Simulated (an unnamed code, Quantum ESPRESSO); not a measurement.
# Lattice dynamics of LiH (Fm-3m) in two programs, part 2 of 4

Aim: the phonon dispersion of LiH (Fm-3m), checked by a second program.

Quantum ESPRESSO 7.5; DFT PBE, scalar-relativistic, plane waves, GBRV ultrasoft pseudopotentials.

So far. Step 2 (A probe with smearing): A gap of 3.0 eV opens on this mesh, so the crystal is taken as an insulator; the start stands at -1.6 GPa. Step 4 (Ground state): The cell stands at -0.004 GPa, close enough for phonons. The relaxed cell has a = 4.007 Å (conventional setting).

The database entry behind the starting cell differs from later determinations by our own check (the deuteride, about 0.2 % short), so it need not match the best structure at ambient conditions.

### Step 5. Phonons on a q mesh

Linear response treats each wavevector in the unit cell, with no supercell; the 4×4×4 mesh fixes the range of the force constants to be had.

Contents of ph.in:

```
phonons
&INPUTPH
  prefix = 'x'
  outdir = './tmp'
  fildyn = 'x.dyn'
  tr2_ph = 1.0d-18
  epsil  = .true.
  ldisp  = .true.
  nq1    = 4
  nq2    = 4
  nq3    = 4
/
```

On the command line:

```bash
$ OMP_NUM_THREADS=1 mpirun -n 2 ph.x -nk 2 -in ph.in > ph.out
```

Numbers of over 12 decimals in the logs are rounded to 6 here.

Log:

```text
[banners, grids, parts of the stress and lines that vanish by symmetry left out]
[banner, memory and clock lines left out]
Program PHONON v.7.5

[...]
Exchange-correlation= PBE
                           (   1   4   3   4   0   0   0)
[...]
(   8 q-points):
[...]
kinetic-energy cut-off    =      45.0000  Ry
     charge density cut-off    =     270.0000  Ry
     convergence threshold     =      1.0E-18
[...]
Exchange-correlation= PBE
                           (   1   4   3   4   0   0   0)
[...]
q = (   0.0000000   0.0000000   0.0000000 )
     49 Sym.Ops. (with q -> -q+G )
     G cutoff =  392.1819  (   8099 G-vectors)     FFT grid: ( 30, 30, 30)
     G cutoff =  261.4546  (   4477 G-vectors)  smooth grid: ( 24, 24, 24)
     number of k points=    29
[...]
Mode symmetry, O_h (m-3m)  point group:
[...]
Dielectric constant
[...]
End of electric fields calculation
          Dielectric constant in cartesian axis
          (       4.455986505       0.000000000       0.000000000 )
          (       0.000000000       4.455986505       0.000000000 )
          (       0.000000000       0.000000000       4.455986505 )
          Effective charges (d Force / dE) in cartesian axis without acoustic sum rule applied (asr)
           atom    1  Li    Mean Z*:        1.01950
      Ex  (        1.01950        0.00000       -0.00000 )
      Ey  (        0.00000        1.01950        0.00000 )
      Ez  (       -0.00000        0.00000        1.01950 )
           atom    2  H     Mean Z*:       -1.02737
      Ex  (       -1.02737       -0.00000        0.00000 )
      Ey  (       -0.00000       -1.02737        0.00000 )
      Ez  (       -0.00000       -0.00000       -1.02737 )
          Effective charges Sum: Mean:       -0.00787
[...]
Effective charges (d Force / dE) in cartesian axis with asr applied:
           atom    1  Li    Mean Z*:        1.02343
[...]
atom    2  H     Mean Z*:       -1.02343
[...]
Representation #   1 modes #   1   2   3
[...]
End of self-consistent calculation
     Convergence has been achieved
     Representation #   2 modes #   4   5   6
[...]
End of self-consistent calculation
     Convergence has been achieved
[...]
Dielectric constant in cartesian axis
          (       4.455986505       0.000000000       0.000000000 )
          (       0.000000000       4.455986505       0.000000000 )
          (       0.000000000       0.000000000       4.455986505 )
          Effective charges (d Force / dE) in cartesian axis without acoustic sum rule applied (asr)
           atom    1  Li    Mean Z*:        1.01950
      Ex  (        1.01950        0.00000       -0.00000 )
      Ey  (        0.00000        1.01950        0.00000 )
      Ez  (       -0.00000        0.00000        1.01950 )
           atom    2  H     Mean Z*:       -1.02737
      Ex  (       -1.02737       -0.00000        0.00000 )
      Ey  (       -0.00000       -1.02737        0.00000 )
      Ez  (       -0.00000       -0.00000       -1.02737 )
          Effective charges Sum: Mean:       -0.00787
[...]
Effective charges (d Force / dE) in cartesian axis with asr applied:
           atom    1  Li    Mean Z*:        1.02343
[...]
atom    2  H     Mean Z*:       -1.02343
[...]
Effective charges (d P / du) in cartesian axis
[...]
q = (    0.000000000   0.000000000   0.000000000 )
[...]
freq (    1) =       0.223209 [THz] =       7.445439 [cm-1]
     freq (    2) =       0.223209 [THz] =       7.445439 [cm-1]
     freq (    3) =       0.223209 [THz] =       7.445439 [cm-1]
     freq (    4) =      17.506787 [THz] =     583.963545 [cm-1]
     freq (    5) =      17.506787 [THz] =     583.963545 [cm-1]
     freq (    6) =      17.506787 [THz] =     583.963545 [cm-1]
[...]
Mode symmetry, O_h (m-3m)  point group:
     freq (   1-   3) =          7.4  [cm-1]   --> T_1u G_15  G_4- I
     freq (   4-   6) =        584.0  [cm-1]   --> T_1u G_15  G_4- I
[...]
Mode symmetry, C_3v (3m)   point group:
[...]
Representation #   1 mode #   1
[...]
End of self-consistent calculation
     Convergence has been achieved
     Representation #   2 mode #   2
[...]
End of self-consistent calculation
     Convergence has been achieved
     Representation #   3 modes #   3   4
[...]
Convergence has been achieved
     Representation #   4 modes #   5   6
[...]
Convergence has been achieved
[...]
q = (   -0.250000000   0.250000000  -0.250000000 )
[...]
freq (    1) =       6.030872 [THz] =     201.168250 [cm-1]
     freq (    2) =       6.030872 [THz] =     201.168250 [cm-1]
     freq (    3) =      10.788172 [THz] =     359.854676 [cm-1]
     freq (    4) =      21.227894 [THz] =     708.086325 [cm-1]
     freq (    5) =      21.227894 [THz] =     708.086325 [cm-1]
     freq (    6) =      32.406736 [THz] =    1080.972347 [cm-1]
[...]
Mode symmetry, C_3v (3m)   point group:
     freq (   1-   2) =        201.2  [cm-1]   --> E    L_3
     freq (   3-   3) =        359.9  [cm-1]   --> A_1  L_1
     freq (   4-   5) =        708.1  [cm-1]   --> E    L_3
     freq (   6-   6) =       1081.0  [cm-1]   --> A_1  L_1
[...]
Mode symmetry, D_3d (-3m)  point group:
[...]
Representation #   1 mode #   1
[...]
Convergence has been achieved
     Representation #   2 modes #   2   3
[...]
Convergence has been achieved
     Representation #   3 mode #   4
[...]
Convergence has been achieved
     Representation #   4 modes #   5   6
[...]
Convergence has been achieved
[...]
q = (    0.500000000  -0.500000000   0.500000000 )
[...]
freq (    1) =       8.152495 [THz] =     271.937971 [cm-1]
     freq (    2) =       8.152495 [THz] =     271.937971 [cm-1]
[...]
Mode symmetry, D_3d (-3m)  point group:
     freq (   1-   2) =        271.9  [cm-1]   --> E_u  L_3'
     freq (   3-   3) =        520.6  [cm-1]   --> A_2u L_2'
     freq (   4-   5) =        769.8  [cm-1]   --> E_g  L_3
     freq (   6-   6) =       1064.6  [cm-1]   --> A_1g L_1
[...]
Mode symmetry, C_4v (4mm)  point group:
[...]
Convergence has been achieved
[...]
Convergence has been achieved
[...]
Convergence has been achieved
[...]
Convergence has been achieved
[...]
q = (    0.000000000   0.500000000   0.000000000 )
[...]
Mode symmetry, C_4v (4mm)  point group:
     freq (   1-   2) =        246.6  [cm-1]   --> E    G_5 D_5
     freq (   3-   3) =        334.0  [cm-1]   --> A_1  G_1 D_1
     freq (   4-   5) =        714.9  [cm-1]   --> E    G_5 D_5
     freq (   6-   6) =       1060.5  [cm-1]   --> A_1  G_1 D_1
[...]
Mode symmetry, C_s (m)     point group:
[...]
q = (    0.750000000  -0.250000000   0.750000000 )
[...]
Mode symmetry, C_s (m)     point group:
     freq (   1-   1) =        293.5  [cm-1]   --> A''
     freq (   2-   2) =        325.0  [cm-1]   --> A'
     freq (   3-   3) =        434.5  [cm-1]   --> A'
     freq (   4-   4) =        791.7  [cm-1]   --> A''
     freq (   5-   5) =        857.7  [cm-1]   --> A'
     freq (   6-   6) =       1020.7  [cm-1]   --> A'
[...]
Mode symmetry, C_2v (mm2)  point group:
[...]
q = (    0.500000000   0.000000000   0.500000000 )
[...]
Mode symmetry, C_2v (mm2)  point group:
     freq (   1-   1) =        259.3  [cm-1]   --> B_1  D_3  S_3
     freq (   2-   2) =        322.9  [cm-1]   --> B_2  D_4  S_4
     freq (   3-   3) =        430.9  [cm-1]   --> A_1  D_1  S_1
     freq (   4-   4) =        772.2  [cm-1]   --> B_1  D_3  S_3
     freq (   5-   5) =        828.8  [cm-1]   --> B_2  D_4  S_4
     freq (   6-   6) =       1035.5  [cm-1]   --> A_1  D_1  S_1
[...]
Mode symmetry, D_4h(4/mmm) point group:
[...]
Convergence has been achieved
[...]
Convergence has been achieved
[...]
Convergence has been achieved
[...]
Convergence has been achieved
[...]
q = (    0.000000000  -1.000000000   0.000000000 )
[...]
freq (    5) =      24.553996 [THz] =     819.033140 [cm-1]
     freq (    6) =      30.929706 [THz] =    1031.703934 [cm-1]
[...]
Mode symmetry, D_4h(4/mmm) point group:
     freq (   1-   2) =        313.6  [cm-1]   --> E_u  X_5' M_5'
     freq (   3-   3) =        413.6  [cm-1]   --> A_2u X_4' M_4'
     freq (   4-   5) =        819.0  [cm-1]   --> E_u  X_5' M_5'
     freq (   6-   6) =       1031.7  [cm-1]   --> A_2u X_4' M_4'
[...]
Mode symmetry, D_2d (-42m) point group:
[...]
Representation #   1 mode #   1
[...]
Convergence has been achieved
     Representation #   2 mode #   2
[...]
Convergence has been achieved
     Representation #   3 modes #   3   4
[...]
End of self-consistent calculation
     Convergence has been achieved
     Representation #   4 modes #   5   6
[...]
End of self-consistent calculation
     Convergence has been achieved
[...]
q = (   -0.500000000  -1.000000000   0.000000000 )
[...]
freq (    1) =      10.425451 [THz] =     347.755602 [cm-1]
     freq (    2) =      11.151997 [THz] =     371.990584 [cm-1]
     freq (    3) =      11.151997 [THz] =     371.990584 [cm-1]
     freq (    4) =      26.082434 [THz] =     870.016339 [cm-1]
     freq (    5) =      27.967760 [THz] =     932.904050 [cm-1]
     freq (    6) =      27.967760 [THz] =     932.904050 [cm-1]
[...]
Mode symmetry, D_2d (-42m) point group:
     freq (   1-   1) =        347.8  [cm-1]   --> B_2  X_3  W_2
     freq (   2-   3) =        372.0  [cm-1]   --> E    X_5  W_3
     freq (   4-   4) =        870.0  [cm-1]   --> A_1  X_1  W_1
     freq (   5-   6) =        932.9  [cm-1]   --> E    X_5  W_3
```

This step gave:

- miss of the charge sum rule: 0.007870 e
- largest acoustic frequency at the zone centre before the sum rule: 7.45 cm⁻¹
- highest optical zone-centre mode (no LO-TO term): 584.0 cm⁻¹
- lowest optical zone-centre mode: 584.0 cm⁻¹
- mean high-frequency dielectric constant: 4.456
- largest Born charge in size (third of the trace): 1.027 e
- lowest mode on the q mesh (acoustic ones at the zone centre apart): 201.2 cm⁻¹

Frequencies (cm⁻¹) at each irreducible wavevector; negative means imaginary. Frequencies by wavevector:

```
  q (fractions)  star  mode 1  mode 2  mode 3  mode 4  mode 5  mode 6
          0 0 0     1    7.45    7.45    7.45     584     584     584
       0 0 0.25     8   201.2   201.2   359.9   708.1   708.1    1081
       0 0 -0.5     4   271.9   271.9   520.6   769.8   769.8    1065
    0 0.25 0.25     6   246.6   246.6   334.1   714.9   714.9    1061
    0 0.25 -0.5    24   293.5     325   434.5   791.7   857.7    1021
   0 0.25 -0.25    12   259.3   322.9   430.9   772.2   828.8    1036
    0 -0.5 -0.5     3   313.6   313.6   413.6     819     819    1032
0.25 -0.5 -0.25     6   347.8     372     372     870   932.9   932.9
```

Born charge (rows field, columns displacement), before the sum rule (e), principal values of the symmetric part by kind of site:

```
atom  atoms with these values    low  middle   high   mean
 Li1                        1   1.02    1.02   1.02   1.02
  H2                        1  -1.03   -1.03  -1.03  -1.03
```

In full for H2:

```
-1.03  0.00  0.00
 0.00 -1.03  0.00
 0.00  0.00 -1.03
```

High-frequency dielectric tensor:

```
4.46 0.00 0.00
0.00 4.46 0.00
0.00 0.00 4.46
```

The acoustic modes at Γ come out as far as 7.5 cm⁻¹ from zero, where they should vanish, a small numerical error; the Born charges miss their sum rule by 0.0079 e, which is good.

### Step 6. Force constants in real space

The dynamical matrices of the mesh are Fourier-transformed to force constants in real space, after the long-range dipole part is taken out.

Contents of q2r.in:

```
&INPUT
  fildyn = 'x.dyn'
  zasr   = 'simple'
  flfrc  = 'x.fc'
/
```

On the command line:

```bash
$ q2r.x < q2r.in > q2r.out
```

Log:

```text
[banners, grids, parts of the stress and lines that vanish by symmetry left out]
[banner, memory and clock lines left out]
Program Q2R v.7.5

  reading grid info from file x.dyn0

  reading force constants from file x.dyn1
 macroscopic fields = T
   4.45599   0.00000   0.00000
   0.00000   4.45599   0.00000
[...]
na=            1
[...]
na=            2
[...]
-0.00000  -1.02737   0.00000
  -0.00000  -0.00000  -1.02737
  alpha Ewald:    1.452526
  nqs=            1
 q=   0.00000000  0.00000000  0.00000000
  reading force constants from file x.dyn2
  alpha Ewald:    1.452526
  nqs=            8
 q=  -0.25000000  0.25000000 -0.25000000
[...]
reading force constants from file x.dyn7
  alpha Ewald:    1.452526
  nqs=            3
[...]
reading force constants from file x.dyn8
  alpha Ewald:    1.452526
  nqs=            6
[...]
q=  -1.00000000 -0.50000000  0.00000000
 q=   0.00000000 -0.50000000 -1.00000000

      q-space grid ok, #points =   64

      fft-check success (sum of imaginary terms < 10^-12)
```

### Step 7. Interpolated phonon bands

From the force constants any wavevector is cheap; points of the mesh come back as solved, but for the sum rule and, in polar crystals, the LO-TO term at Γ; the rest is interpolation.

Contents of matdyn.in:

```
&INPUT
  asr              = 'simple'
  flfrc            = 'x.fc'
  flfrq            = 'x.freq'
  flvec            = 'x.modes'
  q_in_band_form   = .true.
  q_in_cryst_coord = .true.
/
8
  0.0000000   0.0000000   0.0000000  12  ! GAMMA
  0.0000000   0.5000000   0.5000000  12  ! X
 -0.0000000   0.6250000   0.3750000   1  ! U
 -0.3750000   0.3750000   0.0000000  12  ! K
  0.0000000   0.0000000   0.0000000  12  ! GAMMA
 -0.0000000   0.5000000   0.0000000  12  ! L
 -0.2500000   0.5000000   0.2500000  12  ! W
  0.0000000   0.5000000   0.5000000   1  ! X
```

On the command line:

```bash
$ matdyn.x -in matdyn.in > matdyn.out
```

Log:

```text
[banner, memory and clock lines left out]
Program MATDYN v.7.5

 mass for atomic type   1 not given; uses mass from file x.fc
 mass for atomic type   2 not given; uses mass from file x.fc
```

Numbers from this step:

```yaml
lowest_frequency_on_the_path: 0 cm⁻¹
```

Matdyn.x, sum rule simple. The phonon branches at the labelled points (cm⁻¹):

```
    point  branch 1  branch 2  branch 3  branch 4  branch 5  branch 6
        Γ         0         0         0       584       584      1076
        X       314       314       414       819       819      1032
        U       306       387       390       810       929       975
jump to K       306       387       390       810       929       975
        Γ         0         0         0       584       584      1076
        L       272       272       521       770       770      1064
        W       348       372       372       870       933       933
        X       314       314       414       819       819      1032
```

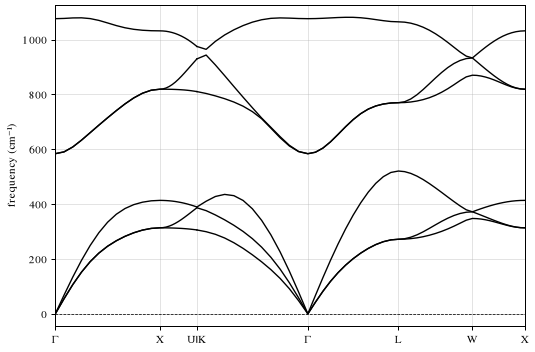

Phonon branches along the path.

All branches are real along the path.

### Step 8. Density of states

Sums over the zone need many more wavevectors than were solved, so the interpolation is sampled on a dense mesh.

Contents of matdyn.in:

```
&INPUT
  asr    = 'simple'
  flfrc  = 'x.fc'
  dos    = .true.
  fldos  = 'x.dos'
  nk1    = 19
  nk2    = 19
  nk3    = 19
  deltaE = 1.0
/
```

On the command line:

```bash
$ matdyn.x -in matdyn.in > matdyn.out
```

Log:

```text
[banner, memory and clock lines left out]
Program MATDYN v.7.5

 mass for atomic type   1 not given; uses mass from file x.fc
 mass for atomic type   2 not given; uses mass from file x.fc
```

Read from the output:

* share of modes beyond 3i cm⁻¹ on the dense interpolated mesh: 0
* zero-point energy per atom: 111.5 meV
* heat capacity at 300 K: 13.71 J/(mol atoms K)
* vibrational entropy at 300 K: 9.658 J/(mol atoms K)

The phonon density of states has structure finer than the step of the table below, so its rows give means over 50 cm⁻¹, whole bins alone (the curve runs from 0 to 1078 cm⁻¹). Peaks (cm⁻¹: height): total 308.0: 0.0210, 406.0: 0.0196, 777.0: 0.0165, 1029.0: 0.0117; H 777.0: 0.0164, 1029.0: 0.0116; Li 308.0: 0.0209, 406.0: 0.0194.

Tetrahedra. Table of phonon density of states by wavenumber; means over each step; values in 1/cm⁻¹/cell:

```
wavenumber (cm⁻¹)    total        H       Li
               50   6.5e-5   6.2e-6   5.7e-5
              100   4.0e-4   4.2e-5   3.6e-4
              150  0.00122   9.2e-5  0.00112
              200  0.00327   1.6e-4  0.00311
              250  0.00967   1.9e-4  0.00947
              300   0.0191   1.3e-4   0.0190
              350  0.00904   9.7e-5  0.00895
              400  0.00948   1.5e-4  0.00933
              450  0.00618   8.6e-5  0.00610
              500  0.00154   1.5e-5  0.00152
              550        0        0        0
              600   3.7e-4   3.3e-4   3.7e-5
              650  0.00141  0.00131   9.9e-5
              700  0.00321  0.00308   1.3e-4
              750  0.00875  0.00861   1.4e-4
              800   0.0148   0.0148   6.6e-5
              850  0.00717  0.00715   2.0e-5
              900  0.00393  0.00393   3.5e-6
              950  0.00123  0.00123   2.0e-7
             1000  0.00683  0.00680   2.9e-5
             1050   0.0108   0.0105   3.1e-4
```

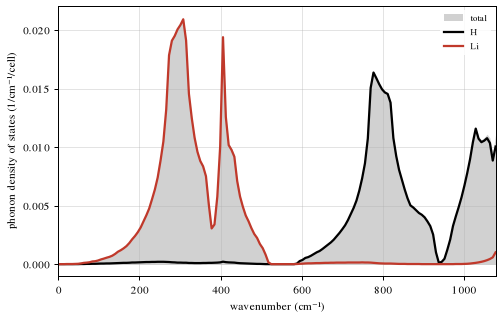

Phonon density of states, plotted against wavenumber.

Harmonic thermodynamic functions per atom, summed over the density of states scaled to three modes an atom; melting is ignored. Thermodynamic functions:

```
T (K)  F_vib (meV/atom)  S (J/mol-atom/K)  C_V (J/mol-atom/K)
    0             111.5                 0                   0
   50             111.5             0.077               0.322
  100             111.3                 1               2.998
  200             108.3             5.048                9.11
  300             100.7             9.658               13.71
  400             88.32             14.08               16.95
  500              71.6             18.11               19.12
  600             50.92             21.73               20.58
  700             26.68             24.98               21.57
  800             -0.76             27.91               22.28
  900            -31.08             30.57               22.79
 1000            -64.04             32.99               23.17
```

At 300 K the heat capacity has reached 55 % of the Dulong-Petit value.

### Step 9. Zone-centre analysis

A rigid shift of the crystal must cost nothing, but grids and finite bases break this; the acoustic sum rule is imposed before the matrix is diagonalised again. With Born charges the intensities follow, and the static dielectric tensor.

Contents of dynmat.in:

```
&INPUT
  fildyn = 'x.dyn1'
  asr    = 'simple'
  fileig = 'dynmat.eig'
  lperm  = .true.
/
```

On the command line:

```bash
$ dynmat.x -in dynmat.in > dynmat.out
```

Log:

```text
[banner, memory and clock lines left out]
Program DYNMAT v.7.5

     Reading Dynamical Matrix from file x.dyn1
     ...Force constants read
     ...epsilon and Z* read
     A direction for q was not specified:TO-LO splitting will be absent

     Polarizability (A^3 units)
     multiply by 0.464685 for Clausius-Mossotti correction
         4.424161    0.000000    0.000000
         0.000000    4.424161    0.000000
         0.000000    0.000000    4.424161

     IR activities are in (D/A)^2/amu units

# mode   [cm-1]    [THz]      IR
    1     -0.00   -0.0000    0.0000
    2     -0.00   -0.0000    0.0000
    3      0.00    0.0000    0.0000
    4    583.84   17.5030   27.4553
    5    583.84   17.5030   27.4553
    6    583.84   17.5030   27.4553

Electronic dielectric permittivity tensor (relative, adimensional)
         4.455987    0.000000    0.000000
         0.000000    4.455987    0.000000
         0.000000    0.000000    4.455987

 ... with zone-center polar mode contributions
        15.134933   -0.000000   -0.000000
        -0.000000   15.134933   -0.000000
        -0.000000   -0.000000   15.134933
```

Read from the output:

```
highest optical zone-centre mode (no LO-TO term) : 583.8 cm⁻¹
lowest optical zone-centre mode                  : 583.8 cm⁻¹
mean static dielectric constant                  : 15.13
```

Unit eigenvectors of the mass-weighted matrix after the sum rule; no LO-TO term. Modes at Γ, with each element's share of the kinetic energy:

```
mode  frequency (cm⁻¹)  symmetry  Li %  H %
   1               0.0  acoustic    87   13
   2               0.0  acoustic    87   13
   3               0.0  acoustic    87   13
   4             583.8       T1u    13   87
   5             583.8       T1u    13   87
   6             583.8       T1u    13   87
```

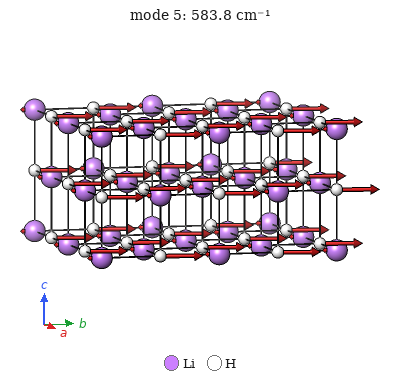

Displacement patterns of mode 5 at Γ; arrows are exaggerated. 2×2×1 conventional cells are drawn. Some periodic images of atoms are drawn too.

Degenerate modes summed, no LO-TO term. Lines of the infrared spectrum (strongest = 100):

```
position (cm⁻¹)  lines merged  label  IR intensity, relative
            584             3    T1u                     100
```

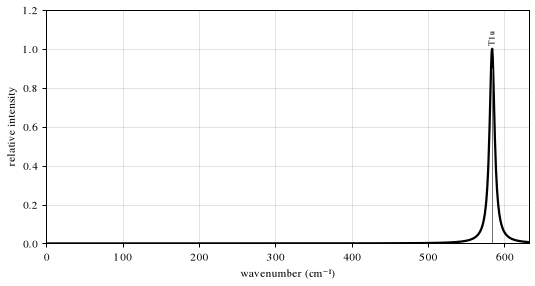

The infrared spectrum, broadened with Lorentzians of width 8 cm⁻¹; bars mark the lines.

Static dielectric tensor (ions relaxed, fixed cell):

```
15.13  0.00  0.00
 0.00 15.13  0.00
 0.00  0.00 15.13
```

The rule moves no optical mode by more than 0.2 cm⁻¹.

[end of part 2 of 4]

[Host names and launcher messages were left out of these logs when they were recorded.]

[Logs are printed without paths, hosts, clocks, repeated set-up lines and the standing remarks that a program may print on its own settings, such as how far it seeks lower states.]

[Hosts, paths, dates, database ids (printed as entryN), source tags and the programs' standing remarks are cut or masked in the printed files.]
